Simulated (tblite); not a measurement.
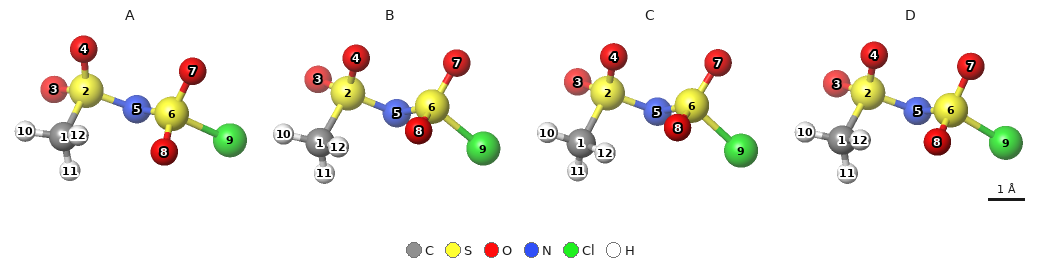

4 geometries from one relaxation of CH3ClNO4S2 (charge −1), in shuffled order. Style: ball-and-stick. Shown at a tilt.

Method: tblite 0.8.0, GFN2-xTB geometry optimisation, gas phase. 

Put them in the order of the run, from the start to the converged end.

A, D, B, C. They are steps 0, 23, 32, 89, at +0.425 eV, +0.104 eV, +0.025 eV relative to the last. Over 89 geometry steps the energy falls by 0.425 eV. The largest move after the best rigid fit is that of O8, 0.77 Å. Largest moves by element: O 0.77 Å, H 0.62 Å, Cl 0.50 Å, S 0.24 Å, C 0.22 Å, N 0.07 Å. Among the contacts that change: O4–S6 3.113 → 2.639 Å, S6–Cl9 2.083 → 2.020 Å, C1–S2 1.779 → 1.817 Å, S6–O7 1.460 → 1.428 Å. Among the angles between lasting bonds that change: S2–N5–S6 114.7° → 106.2°, O4–S2–N5 117.4° → 110.1°, S2–C1–H12 111.2° → 105.9°. Groups turn about S2–N5 by about 20°. Cost: 0.52 s on 1 thread of AMD EPYC 9R45 96-Core Processor, with other jobs on the host.
